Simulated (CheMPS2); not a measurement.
**SiH2S (SMILES [SiH]S) at DMRG/STO-3G**

What is the energy change on altering one bond length of SiH2S at DMRG/STO-3G? 

The calculation is run with CheMPS2 1.8.12.

4 further runs of the same task are left out: 4 set aside as unsound or not needed.

## (1) Starting point

SiH2S has 4 atoms, charge 0, and is taken as a singlet. SMILES: `[SiH]S`. The shape is that of a PBE0-D4/def2-TZVP optimisation.

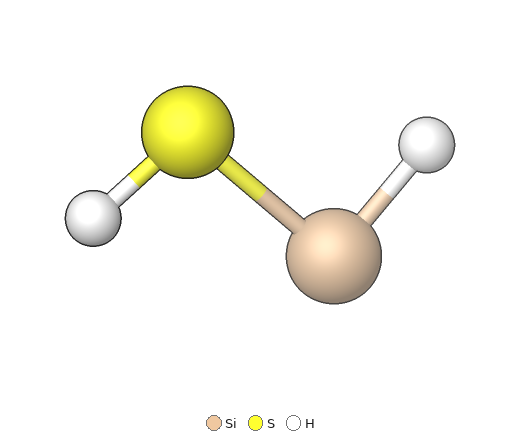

Viewed from a chosen angle; silicon light orange, sulfur yellow, hydrogen white.

## (2) A single-point energy at DMRG/STO-3G

Contents of integrals.py:

```python
import numpy as np
from pyscf import ao2mo, cc, dft, gto, lo, mcscf, mp, scf
from pyscf.tools import fcidump

geom = """
Si    -0.49662003    -2.03032175     0.30443488
S      0.35999283     1.81186941    -0.39041742
H      1.92279633    -2.25028587     1.85457722
H     -1.68128933     2.35459875    -1.80695612
"""
mol = gto.M(
    atom=geom,
    basis="sto-3g",
    unit="bohr",
    charge=0,
    spin=0,
    verbose=4,
    max_memory=2000,
)
print("basis functions: %d" % (mol.nao))
mf = scf.RHF(mol)
mf.conv_tol = 1e-10
mf.max_cycle = 200
mf.kernel()
if not mf.converged:
    mf = mf.newton().run(mf.mo_coeff, mf.mo_occ)
print("SCF energy: %.10f" % (mf.e_tot))
ref = mf
pt = mp.MP2(ref, frozen=10).run()
mycc = cc.CCSD(ref, frozen=10)
mycc.max_cycle = 150
mycc.kernel()
print("MP2 total energy: %.10f" % (pt.e_tot))
if mycc.converged:
    print(f"CCSD total energy: {mycc.e_tot:.10f}")
    print("E(CCSD(T)): %.10f" % (mycc.e_tot + mycc.ccsd_t()))
    print("T1 diagnostic: %.4f" % (mycc.get_t1_diagnostic()))
ks = dft.RKS(mol, xc="camb3lyp").set(conv_tol=1e-9, verbose=3).run()
if ks.converged:
    print("E(CAM-B3LYP): %.8f" % (ks.e_tot))
ks = dft.RKS(mol, xc="blyp").set(conv_tol=1e-9, verbose=3).run()
if ks.converged:
    print(f"E(BLYP): {ks.e_tot:.8f}")
ks = dft.RKS(mol, xc="tpssh").set(conv_tol=1e-9, verbose=3).run()
if ks.converged:
    print(f"E(TPSSh): {ks.e_tot:.8f}")
mo = mf.mo_coeff.copy()
for a, b in ((10, 16), (16, 20)):
    if b - a > 1:
        mo[:, a:b] = lo.PM(mol, mo[:, a:b]).kernel()
mf.mo_coeff = mo
cas = mcscf.CASCI(mf, 10, 12)
h1, ecore = cas.get_h1eff()
fcidump.from_integrals("FCIDUMP", h1, cas.get_h2eff(), 10, 12, nuc=ecore, ms=0)
ci = mcscf.CASCI(mf, 10, (6, 6))
ci.fix_spin_(ss=0)
ci.fcisolver.conv_tol = 1e-10
ci.fcisolver.max_cycle = 200
ci.kernel()
print("FCI energy: %.10f" % (ci.e_tot))
```

Contents of dmrg.input:

```
FCIDUMP = FCIDUMP
GROUP = 0
MULTIPLICITY = 1
NELECTRONS = 12
IRREP = 0
EXCITATION = 0
SWEEP_STATES = 25, 50, 100, 100
SWEEP_ENERGY_CONV = 1e-04, 1e-04, 1e-04, 1e-06
SWEEP_MAX_SWEEPS = 3, 3, 3, 6
SWEEP_NOISE_PREFAC = 0.05, 0.05, 0.005, 0.0
SWEEP_DVDSON_RTOL = 1e-04, 1e-04, 1e-04, 1e-05
NOCC = 0
NACT = 10
NVIR = 0
MOLCAS_FIEDLER = TRUE
PRINT_CORR = TRUE
TMP_FOLDER = .
```

The run is started by

```console
python integrals.py && chemps2 --file=dmrg.input
```

Log:

```text
$ python integrals.py

[INPUT] verbose = 4
[INPUT] num. atoms = 4
[INPUT] num. electrons = 32
[INPUT] charge = 0
[INPUT] spin (= nelec alpha-beta = 2S) = 0
[INPUT] symmetry False subgroup None
[INPUT] Mole.unit = bohr
[INPUT] Symbol           X                Y                Z      unit          X                Y                Z       unit  Magmom
[INPUT]  1 Si    -0.262800002362  -1.074400000935   0.161100000705 AA   -0.496620030000  -2.030321750000   0.304434880000 Bohr   0.0
[INPUT]  2 S      0.190500001731   0.958800000935  -0.206600001410 AA    0.359992830000   1.811869410000  -0.390417420000 Bohr   0.0
[INPUT]  3 H      1.017499999077  -1.190800000459   0.981400000715 AA    1.922796330000  -2.250285870000   1.854577220000 Bohr   0.0
[INPUT]  4 H     -0.889699998399   1.245999999361  -0.956199999836 AA   -1.681289330000   2.354598750000  -1.806956120000 Bohr   0.0

nuclear repulsion = 73.3930778916708
number of shells = 12
number of NR pGTOs = 60
number of NR cGTOs = 20
basis = sto-3g
ecp = {}
CPU time:         0.27
basis functions: 20

[... 76 lines left out ...]
CCSD converged
[... 26 lines left out ...]
converged SCF energy = -680.989253842453
[... 89 lines left out ...]
FCI energy: -679.9794004283
[... 79 lines left out ...]
***     Maximum discarded weight = 2.79362611333255e-05
[... 14 lines left out ...]
***     Maximum discarded weight = 4.20224102229106e-05
[... 14 lines left out ...]
***     Maximum discarded weight = 6.93051584959635e-05
[... 20 lines left out ...]
***     Minimum energy           = -679.979365956306
[... 14 lines left out ...]
***     Minimum energy           = -679.979373790391
[... 15 lines left out ...]
***     Maximum discarded weight = 4.24950251022207e-07
[... 20 lines left out ...]
***     Minimum energy           = -679.97940010048
[... 15 lines left out ...]
***     Maximum discarded weight during the last sweep     = 1.0136166193208e-06
[... 77 lines left out ...]
--------------------------------------------------------
Singlet diradical correlation function = < d_i,up d_j,down > + < d_i,down d_j,up > - < d_i,up > * < d_j,down > - < d_i,down > * < d_j,up >
Hamiltonian index order is used!

   Columns 1 to 8

   -0.000007    0.000116    0.001540    0.000640    0.000500    0.000066    0.000633    0.001114
    0.000116   -0.000007    0.000226    0.000792    0.000573    0.001475    0.000257    0.000476
    0.001540    0.000226   -0.000010    0.001224    0.000908    0.000168    0.000367    0.000553
[... 6 lines of this table left out ...]
    0.000197    0.001060    0.000164    0.000487    0.000329    0.000580    0.000652    0.001664

   Columns 9 to 10

    0.000286    0.000197
    0.000337    0.001060
    0.001805    0.000164
[... 6 lines of this table left out ...]
    0.000327   -0.000006

--------------------------------------------------------
Two-orbital mutual information = 0.5 * ( s1(i) + s1(j) - s2(i,j) ) * ( 1 - delta(i,j) )
Hamiltonian index order is used!

   Columns 1 to 8

    0           0.000378    0.007603    0.002661    0.001162    0.000388    0.001169    0.004878
    0.000378    0           0.000768    0.001465    0.000712    0.006649    0.000955    0.001304
    0.007603    0.000768    0           0.002478    0.001426    0.000555    0.000994    0.001639
[... 6 lines of this table left out ...]
    0.000379    0.074397    0.000275    0.001385    0.000608    0.009877    0.001558    0.003760

   Columns 9 to 10

    0.008726    0.000379
    0.000962    0.074397
    0.073623    0.000275
[... 4 lines of this table left out ...]
    0.002983    0.003760
    0           0.000875
    0.000875    0

--------------------------------------------------------
```

Run time: 5 s. Hardware: 1 thread of AMD EPYC 9R45 (Zen 5), shared host; peak memory 0.19 GiB.

## (3) The distorted shape: the energy at DMRG/STO-3G

Contents of prepare.py:

```python
from pyscf import ao2mo, cc, dft, gto, mcscf, mp, scf
from pyscf.tools import fcidump

geom = "mol.xyz"
mol = gto.M(
    atom=geom,
    basis="sto-3g",
    verbose=3,
    max_memory=2000,
)
print("basis functions          = %d" % (mol.nao))
mf = scf.RHF(mol)
mf.conv_tol = 1e-10
mf.max_cycle = 200
mf.kernel()
if not mf.converged:
    mf = mf.newton().run(mf.mo_coeff, mf.mo_occ)
print(f"E(HF)                    = {mf.e_tot:.10f}")
# MP2, CCSD and CCSD(T) with the same frozen core
ref = mf
pt = mp.MP2(ref, frozen=10).run()
mycc = cc.CCSD(ref, frozen=10)
mycc.max_cycle = 150
mycc.kernel()
print("E(MP2)                   = %.10f" % (pt.e_tot))
if mycc.converged:
    print("E(CCSD)                  = %.10f" % (mycc.e_tot))
    print("E(CCSD(T))               = %.10f" % (mycc.e_tot + mycc.ccsd_t()))
    print(f"T1                       = {mycc.get_t1_diagnostic():.4f}")
# a few density functionals on the same geometry and basis
ks = dft.RKS(mol, xc="camb3lyp").set(conv_tol=1e-9, verbose=3).run()
if ks.converged:
    print(f"E(CAM-B3LYP)             = {ks.e_tot:.8f}")
ks = dft.RKS(mol, xc="blyp").set(conv_tol=1e-9, verbose=3).run()
if ks.converged:
    print("E(BLYP)                  = %.8f" % (ks.e_tot))
ks = dft.RKS(mol, xc="tpssh").set(conv_tol=1e-9, verbose=3).run()
if ks.converged:
    print("E(TPSSh)                 = %.8f" % (ks.e_tot))
# rotate to MP2 natural orbitals
occ_no, mo = mcscf.addons.make_natural_orbitals(mp.MP2(mf, frozen=10).run())
mf.mo_coeff = mo
# FCIDUMP for the DMRG program
cas = mcscf.CASCI(mf, 10, 12)
h1, ecore = cas.get_h1eff()
fcidump.from_integrals("FCIDUMP", h1, cas.get_h2eff(), 10, 12, nuc=ecore, ms=0)
# FCI check
ci = mcscf.CASCI(mf, 10, (6, 6))
ci.fix_spin_(ss=0)
ci.fcisolver.conv_tol = 1e-10
ci.fcisolver.max_cycle = 200
ci.kernel()
print("exact diagonalisation    = %.10f" % (ci.e_tot))
```

Contents of chemps2.input:

```
FCIDUMP = FCIDUMP
GROUP = 0
MULTIPLICITY = 1
NELECTRONS = 12
IRREP = 0
EXCITATION = 0
SWEEP_STATES = 25, 50, 75, 100, 100
SWEEP_ENERGY_CONV = 1e-04, 1e-04, 1e-04, 1e-04, 1e-06
SWEEP_MAX_SWEEPS = 3, 2, 4, 3, 6
SWEEP_NOISE_PREFAC = 0.5, 0.05, 0.05, 0.005, 0.0
SWEEP_DVDSON_RTOL = 3e-05, 3e-05, 3e-05, 3e-05, 3e-06
NOCC = 0
NACT = 10
NVIR = 0
MOLCAS_FIEDLER = FALSE
PRINT_CORR = FALSE
TMP_FOLDER = .
```

The run is started by

```console
python prepare.py && chemps2 --file=chemps2.input
```

Log:

```text
$ python prepare.py
basis functions          = 20
converged SCF energy = -679.857841660598
E(HF)                    = -679.8578416606
E(RMP2) = -679.918968024226  E_corr = -0.0611263636280729
E(SCS-RMP2) = -679.92737293623  E_corr = -0.069531275632035
E(CCSD) = -679.9464919325426  E_corr = -0.08865027194426905
E(MP2)                   = -679.9189680242
E(CCSD)                  = -679.9464919325
CCSD(T) correction = -0.00260756023224778
E(CCSD(T))               = -679.9490994928
T1                       = 0.0291
converged SCF energy = -680.989066723923
E(CAM-B3LYP)             = -680.98906672
converged SCF energy = -680.965243073553
E(BLYP)                  = -680.96524307
converged SCF energy = -681.072364425055
E(TPSSh)                 = -681.07236443
E(RMP2) = -679.918968024226  E_corr = -0.0611263636280729
E(SCS-RMP2) = -679.92737293623  E_corr = -0.069531275632035
CASCI E = -679.950421581974  E(CI) = -25.4888595831856  S^2 = 0.0000000
exact diagonalisation    = -679.9504215820

$ chemps2 --file=chemps2.input

Running chemps2 version 1.8.12 () with the following options:

[... 48 lines left out ...]
***     Minimum energy           = -679.900834961417
[... 29 lines left out ...]
***     Minimum energy           = -679.946831516444
[... 14 lines left out ...]
***     Minimum energy           = -679.948593009308
[... 15 lines left out ...]
***     Maximum discarded weight during the last sweep     = 0.000710404526606182
[... 13 lines left out ...]
***     Maximum discarded weight = 0.000118611772155505
[... 14 lines left out ...]
***     Maximum discarded weight = 0.00011843665112631
[... 20 lines left out ...]
***     Minimum energy           = -679.950341872933
[... 14 lines left out ...]
***     Minimum energy           = -679.950347784693
[... 15 lines left out ...]
***     Maximum discarded weight = 3.14868185254377e-06
[... 20 lines left out ...]
***     Minimum energy           = -679.950407971076
[... 15 lines left out ...]
***     Maximum discarded weight during the last sweep     = 3.6531335781363e-06
******************************************************************
```

Wall time 5.8 s (1 thread of AMD EPYC 9R45 (Zen 5), shared host); peak memory 0.19 GiB.

## (4) Results

Level: DMRG/STO-3G, 10 core orbitals frozen.

| quantity | value |
| --- | --- |
| run 1, DMRG/STO-3G: total energy | -679.97940 Eh |
| run 1, DMRG/STO-3G: T1 diagnostic of the CCSD step | 0.022 |
| distorted shape: total energy | -679.95041 Eh |
| distorted shape: T1 diagnostic of the CCSD step | 0.029 |
| energy change with the Si1–S2 bond stretched from 2.115 to 2.433 Å | 0.789 eV |

**Reading.** With the Si1–S2 bond stretched from 2.115 to 2.433 Å the energy rises by 0.79 eV (76.1 kJ/mol). The first shape isn't relaxed at this level, so the change isn't measured from a minimum. The minimal basis adds a large error of its own. The T1 diagnostic (run 1, DMRG/STO-3G) of 0.022 is above the customary mark for such species, so a single reference may not serve. The T1 diagnostic (distorted shape) of 0.029 is above the customary mark for such species, so a single reference may not serve.
